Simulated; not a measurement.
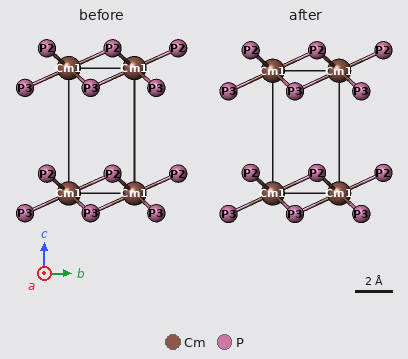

The structure of solid CmP$_{2}$ (built on the CdI2 type) (coarse preliminary run) before (left) and after (right) a relaxation, at one scale.

A ball-and-stick model of the cell of the calculation, seen along the a axis.

Case: volume 33.657 Å^3/atom.

These are results of an electronic-structure code, DFT PBEsol, scalar-relativistic, plane waves, PAW, not measurements. Settings: plane-wave cutoff 420 eV; k-point mesh 6 × 6 × 4; occupations gaussian; smearing width 0.05 eV; collinear spin; cell relaxed at fixed volume; force threshold 0.04 eV/Å; at most 40 steps.

What changed between the two?

Answer. The largest moves relative to the cell, 0.065 Å, are those of P2 and P3. P3 goes along −c. Cm stays in place. The drawn cell changes at constant volume: a = b 4.131 → 4.176 Å (+1.1 %), c 6.832 → 6.685 Å (−2.2 %). Among the contacts that change: Cm1–P2 2.618 → 2.659 Å. The space group stays P-3m1 (No. 164). After 2 accepted moves (3 points after the start) the energy has fallen by 9.6 meV per atom. The largest force component goes from 0.28 to 0.03 eV/Å. Pressure: 1.70 GPa at the start and −0.18 GPa at the end. The SCF was repeated once at an unchanged geometry on a basis and grid sized afresh for the cell, which shifted the energy by less than 0.05 meV per atom at most. The run may lie on a higher electronic state than the lowest, so the end point isn't shown to be the ground-state structure.

Run time: the PBEsol fixed-volume relaxation behind this (3 atoms in its input) took 11 s (wall time) on 4 threads (processor not recorded). The program was a development build.
